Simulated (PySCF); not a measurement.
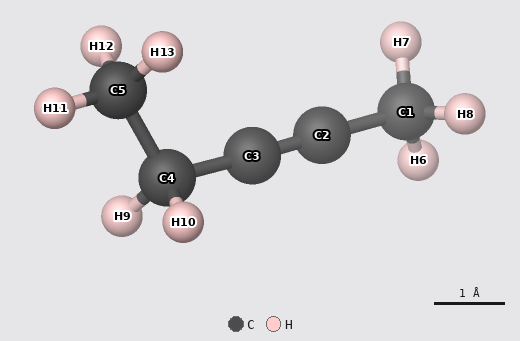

C$_{5}$H$_{8}$, before the relaxation. A ball-and-stick model, seen at a tilt.

The start comes from GFN2-xTB.

Computed with PySCF 2.14.0, density-fitted response routines, PBE0-D3(BJ)/def2-SVP geometry optimisation, gas phase.

```xyz
13

C     2.6630    0.5058    0.2436
C     1.3111    0.0090    0.0918
C     0.1978   -0.4137   -0.0415
C    -1.1646   -0.8888   -0.2017
C    -2.1686    0.2605   -0.1064
H     3.3452   -0.0711   -0.3809
H     2.7121    1.5528   -0.0562
H     2.9805    0.4220    1.2831
H    -1.2560   -1.3808   -1.1752
H    -1.3762   -1.6316    0.5737
H    -3.1830   -0.1139   -0.2267
H    -1.9745    0.9980   -0.8820
H    -2.0912    0.7523    0.8607
```

Q: Where does the relaxation end?

A: Over 3 geometry steps the energy falls by 0.044 eV. Largest force component: 1.1 eV/Å at the start, 0.016 eV/Å at the end. H7 moves most after the best rigid fit: 0.064 Å. By element the largest moves are H 0.064 Å, C 0.038 Å. Some distances before and after: C2–C3 1.198 → 1.213 Å, C1–H6 1.090 → 1.101 Å, C3–C4 1.452 → 1.460 Å, C1–C2 1.448 → 1.455 Å. Among the angles between lasting bonds that change: H9–C4–H10 108.0° → 105.6°, C3–C4–C5 111.3° → 113.4°. The run took of the order of 40 core-seconds on a shared host.

Step by step:

```
step  E − E(0), eV  largest force component, eV/Å
   0        0.0000                         1.1430
   1       -0.0431                         0.1212
   2       -0.0436                         0.0262
   3       -0.0437                         0.0158
```

The structure at the end:

```xyz
13

C     2.6948    0.5005    0.2445
C     1.3335    0.0122    0.0886
C     0.2022   -0.4044   -0.0427
C    -1.1728   -0.8688   -0.1983
C    -2.2059    0.2530   -0.1106
H     3.3982   -0.0704   -0.3821
H     2.7748    1.5599   -0.0461
H     3.0338    0.4153    1.2891
H    -1.2687   -1.3891   -1.1671
H    -1.3841   -1.6321    0.5707
H    -3.2241   -0.1451   -0.2352
H    -2.0339    1.0080   -0.8918
H    -2.1523    0.7616    0.8632
```

After the run, drawn alike:

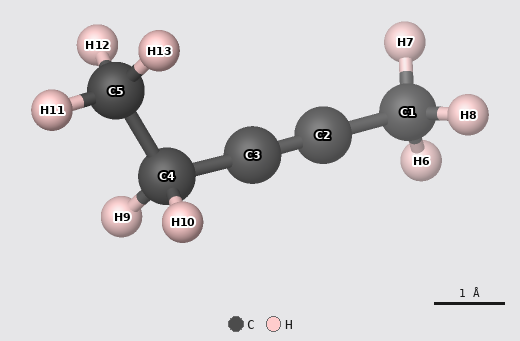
